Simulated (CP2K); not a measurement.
# doublet C2H5N−: levels of theory compared

Aim: a comparison of 5 runs (UHF/3-21G, AM1, DFTB2-UFF, GFN2-xTB, GFN1-xTB) of doublet C2H5N−. 

Program for the calculation: CP2K 2026.2.

1 further run of the same task is left out (set aside as unsound or not needed).

## Step 1: Starting point

The species is C2H5N− (8 atoms), meant as a doublet with charge -1. SMILES of the parent species: `[H]/N=C\C`. The coordinates come from a PBE0-D4/def2-TZVP relaxation. That shape belongs to the parent species and isn't relaxed for this state.

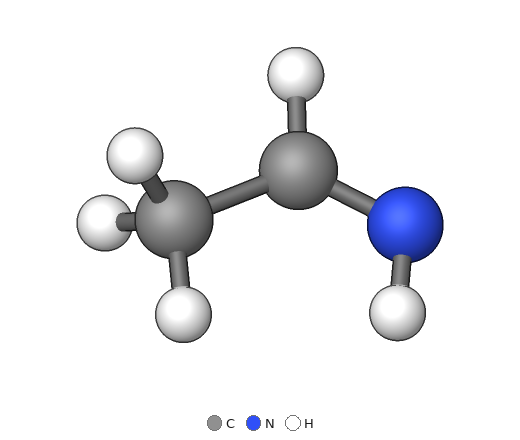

Viewed from a chosen angle; carbon grey, nitrogen blue, hydrogen white.

## Step 2: The energy at UHF/3-21G (run 1)

molecule.xyz reads:

```xyz
8

C     -0.471200     0.591900    -0.316000
C      0.663100    -0.171000     0.284300
N      0.697800    -1.395000     0.593600
H     -0.168400     1.032800    -1.270700
H     -1.342300    -0.045400    -0.480200
H     -0.756700     1.422800     0.336400
H      1.571900     0.409700     0.476500
H     -0.194200    -1.845700     0.376100
```

gas.inp reads:

```
&GLOBAL
  PROJECT_NAME gas
  RUN_TYPE ENERGY
  PRINT_LEVEL MEDIUM
&END

&FORCE_EVAL
  METHOD QS
  &DFT
    BASIS_SET_FILE_NAME ./3_21g.basis
    POTENTIAL_FILE_NAME POTENTIAL
    CHARGE -1
    MULTIPLICITY 2
    UKS T
    &QS
      METHOD GAPW
      EPS_DEFAULT 1.0E-10
    &END
    &MGRID
      CUTOFF 280
      REL_CUTOFF 50
      NGRIDS 4
    &END
    &POISSON
      PERIODIC NONE
      POISSON_SOLVER WAVELET
    &END
    &SCF
      SCF_GUESS ATOMIC
      EPS_SCF 1.0E-06
      MAX_SCF 50
      &OT
        MINIMIZER DIIS
        PRECONDITIONER FULL_ALL
      &END
      &OUTER_SCF
        EPS_SCF 1.0E-06
        MAX_SCF 8
      &END
    &END
    &XC
      &XC_FUNCTIONAL NONE
      &END
      &HF
        FRACTION 1
        &SCREENING
          EPS_SCHWARZ 1.0E-10
        &END
        &MEMORY
          MAX_MEMORY 1050
        &END
      &END
    &END
    &PRINT
      &MOMENTS
        PERIODIC F
        REFERENCE COM
        MAX_MOMENT 1
      &END
      &MO_CUBES
        NLUMO 1
        NHOMO -1
        WRITE_CUBE F
      &END
      &LOWDIN ON
      &END
      &HIRSHFELD OFF
      &END
    &END
  &END
  &SUBSYS
    &CELL
      ABC 13.3 13.3 13.3
      PERIODIC NONE
    &END
    &TOPOLOGY
      COORD_FILE_NAME molecule.xyz
      COORD_FILE_FORMAT XYZ
      &CENTER_COORDINATES
      &END
    &END
    &KIND C
      BASIS_SET 3-21G
      POTENTIAL ALL
      LEBEDEV_GRID 194
      RADIAL_GRID 100
    &END
    &KIND N
      BASIS_SET 3-21G
      POTENTIAL ALL
      LEBEDEV_GRID 194
      RADIAL_GRID 100
    &END
    &KIND H
      BASIS_SET 3-21G
      POTENTIAL ALL
      LEBEDEV_GRID 194
      RADIAL_GRID 100
    &END
  &END
&END
```

The run is started by

```console
$ OMP_NUM_THREADS=1 cp2k.psmp gas.inp > gas.out
```

Standard output:

```text
CP2K| version string:                                       CP2K version 2026.2
[...]
 GLOBAL| Method name                                                        CP2K
[...]
 GLOBAL| Run type                                                         ENERGY
[...]
 DFT| Spin unrestricted (spin-polarized) Kohn-Sham calculation               UKS
 DFT| Multiplicity                                                             2
[...]
 DFT| Charge                                                                  -1
[...]
 QS| Method:                                                                GAPW
[...]
 QS| Density cutoff [a.u.]:                                                140.0
[...]
 QS| Relative density cutoff [a.u.]:                                        25.0
[...]
                             - Atoms:                                          8
[...]
                             - Spherical basis functions:                     37
[...]
 Number of electrons:                                                         13
[...]
     1 OT DIIS     0.15E+00    2.1     0.15957150      -126.5062951628 -1.27E+02
[...]
    48 OT DIIS     0.15E+00    1.7     0.00000098      -132.1819050428 -1.09E-09
  *** SCF run converged in    48 steps ***
[...]
  Overlap energy of the core charge distribution:               0.00000588340999
  Self energy of the core charge distribution:               -113.07743977563398
  Core Hamiltonian energy:                                    -18.39235524402363
  Hartree energy:                                              42.86478944834835
  Exchange-correlation energy:                                  0.00000000000000
  Hartree-Fock Exchange energy:                               -19.01910641058725
[...]
 HOMO - LUMO gap [eV] :   14.955392
 ENERGY| Total FORCE_EVAL ( QS ) energy [hartree]           -132.181905042758814
[...]
```

Wall time 85 s (1 thread of Arm Neoverse V1, shared host); peak memory 0.91 GiB.

## Step 3: A single-point energy at AM1 (run 2)

run.inp reads:

```
&GLOBAL
   PROJECT run
   RUN_TYPE ENERGY
   PRINT_LEVEL MEDIUM
&END GLOBAL

&FORCE_EVAL
   METHOD QS
   &DFT
      CHARGE -1
      MULTIPLICITY 2
      LSD T
      &QS
         METHOD AM1
         EPS_DEFAULT 1.0E-10
         &SE
            &COULOMB
               CUTOFF [angstrom] 50
               RC_RANGE [angstrom] 0
            &END COULOMB
            &EXCHANGE
               CUTOFF [angstrom] 50
               RC_RANGE [angstrom] 0
            &END EXCHANGE
         &END SE
      &END QS
      &POISSON
         PERIODIC NONE
         POISSON_SOLVER ANALYTIC
      &END POISSON
      # SCF settings
      &SCF
         SCF_GUESS ATOMIC
         EPS_SCF 1.0E-06
         MAX_SCF 40
         &OT ON
            MINIMIZER DIIS
            PRECONDITIONER FULL_ALL
         &END OT
         &OUTER_SCF
            EPS_SCF 1.0E-06
            MAX_SCF 5
         &END OUTER_SCF
      &END SCF
      # extra output
      &PRINT
         &MOMENTS
            PERIODIC F
            REFERENCE COM
            MAX_MOMENT 1
         &END MOMENTS
         &MO_CUBES
            NLUMO 1
            NHOMO -1
            WRITE_CUBE F
         &END MO_CUBES
         &HIRSHFELD OFF
         &END HIRSHFELD
      &END PRINT
   &END DFT
   # atoms, cell and kinds
   &SUBSYS
      &CELL
         ABC [angstrom] 14.9 15.3 13.9
         PERIODIC NONE
      &END CELL
      &COORD
         C      6.864000     8.453350     6.972550
         C      7.998300     7.690450     7.572850
         N      8.033000     6.466450     7.882150
         H      7.166800     8.894250     6.017850
         H      5.992900     7.816050     6.808350
         H      6.578500     9.284250     7.624950
         H      8.907100     8.271150     7.765050
         H      7.141000     6.015750     7.664650
      &END COORD
   &END SUBSYS
&END FORCE_EVAL
```

The run is started by

```console
$ OMP_NUM_THREADS=1 cp2k.psmp -i run.inp > run.out 2>&1
```

Standard output:

```text
CP2K| version string:                                       CP2K version 2026.2
[...]
 GLOBAL| Method name                                                        CP2K
[...]
 GLOBAL| Run type                                                         ENERGY
[...]
                             - Atoms:                                          8
[...]
                             - Spherical basis functions:                     17
[...]
 Number of electrons:                                                         10
[...]
     1 OT DIIS     0.15E+00    0.0     0.21583275       -15.6424705158 -1.56E+01
[...]
    12 OT DIIS     0.15E+00    0.0     0.00000062       -19.5020229715 -1.66E-10
  *** SCF run converged in    12 steps ***
  Core-core repulsion energy [eV]:                            924.60475112270899
  Core Hamiltonian energy [eV]:                              -855.44297680894374
  Two-electron integral energy [eV]:                        -1199.67761474366898
  Electronic energy [eV]:                                   -1455.28178418077846
  Total energy [eV]:                                         -530.67703305806936
  Atomic reference energy [eV]:                               532.03937366385298
  Heat of formation [kcal/mol]:                                31.41632319212195
[...]
 SE_DIPOLE| Moment [Debye]          2.30317871      -2.22295155       1.38200641
 SE_DIPOLE| Derivative [a.u.]       0.00000000       0.00000000       0.00000000
 *** WARNING in qs_scf_post_se.F:140 :: Printing of MO cube files not ***
 *** implemented for Semi-Empirical method.                           ***
 ENERGY| Total FORCE_EVAL ( QS ) energy [hartree]            -19.502022971544253
[...]
```

Run time: 1.1 s. Hardware: 1 thread of Arm Neoverse V1, shared host.

Runs 3 to 4 aren't shown in full; the table further down has their settings and results.

## Step 4: A single-point energy at GFN1-xTB (run 5)

molecule.xyz is that of step 2.

job.inp reads:

```
&GLOBAL
    PROJECT_NAME job
    RUN_TYPE ENERGY
    PRINT_LEVEL MEDIUM
&END GLOBAL

&FORCE_EVAL
    METHOD QS
    &DFT
        CHARGE -1
        MULTIPLICITY 2
        LSD T
        &QS
            METHOD XTB
            EPS_DEFAULT 1.0E-10
            &XTB
                GFN_TYPE 1
                CHECK_ATOMIC_CHARGES F
            &END XTB
        &END QS
        # cluster boundary conditions
        &POISSON
            PERIODIC NONE
            POISSON_SOLVER ANALYTIC
        &END POISSON
        # self-consistent field
        &SCF
            SCF_GUESS ATOMIC
            EPS_SCF 1.0E-07
            MAX_SCF 50
            &OT
                MINIMIZER DIIS
                PRECONDITIONER FULL_ALL
            &END OT
            &OUTER_SCF
                EPS_SCF 1.0E-07
                MAX_SCF 5
            &END OUTER_SCF
        &END SCF
        &PRINT
            &MOMENTS
                PERIODIC F
                REFERENCE COM
                MAX_MOMENT 1
            &END MOMENTS
            &MO_CUBES
                NLUMO 1
                NHOMO -1
                WRITE_CUBE F
            &END MO_CUBES
            &HIRSHFELD OFF
            &END HIRSHFELD
        &END PRINT
    &END DFT
    # structure
    &SUBSYS
        &CELL
            ABC 12.9 13.3 11.9
            PERIODIC NONE
        &END CELL
        &TOPOLOGY
            COORD_FILE_NAME molecule.xyz
            COORD_FILE_FORMAT XYZ
            &CENTER_COORDINATES
            &END CENTER_COORDINATES
        &END TOPOLOGY
    &END SUBSYS
&END FORCE_EVAL
```

The run is started by

```console
$ OMP_NUM_THREADS=1 cp2k.psmp job.inp > job.out
```

Standard output:

```text
CP2K| version string:                                       CP2K version 2026.2
[...]
 GLOBAL| Method name                                                        CP2K
[...]
 GLOBAL| Run type                                                         ENERGY
[...]
                             - Atoms:                                          8
[...]
                             - Spherical basis functions:                     22
[...]
 Number of electrons:                                                         10
[...]
     1 OT DIIS     0.15E+00    0.0     0.04183639       -10.1114967700 -1.01E+01
[...]
    14 OT DIIS     0.15E+00    0.0     0.00000005       -10.1924391055 -8.65E-13
  *** SCF run converged in    14 steps ***
[...]
 TB_DIPOLE| Moment [Debye]         -1.51463980       1.29620591      -0.86876312
 TB_DIPOLE| Derivative [a.u.]       0.00000000       0.00000000       0.00000000
[...]
 ENERGY| Total FORCE_EVAL ( QS ) energy [hartree]            -10.192439105473298
[...]
```

Run time: 0.6 s. Hardware: 1 thread of Arm Neoverse V1, shared host.

## Step 5: The series

```csv
run,level,scheme,iteration cap,energy (Eh),HOMO energy (eV),wall time
1,UHF/3-21G,GAPW,50,-132.181905,2.53,85 s
2,AM1,–,40,-19.502023,–,1.1 s
3,DFTB2-UFF,–,40,-7.505015,–,0.6 s
4,GFN2-xTB,–,150,-9.794187,2.02,0.3 s
5,GFN1-xTB,–,50,-10.192439,1.52,0.6 s
```

## Step 6: Summary of results

| quantity | value |
| --- | --- |
| run 5: total energy | -10.19244 Eh |
| run 5: HOMO energy (highest over α and β) | 1.52 eV |
| run 5: dispersion energy | -4.43 kJ/mol |

What this shows: In run 1 the HOMO lies above zero, so the outermost electron may be held by the basis alone. Force-field and semi-empirical energies have zeros of their own, so their totals don't compare. All runs together took 88 s, the longest 85 s.
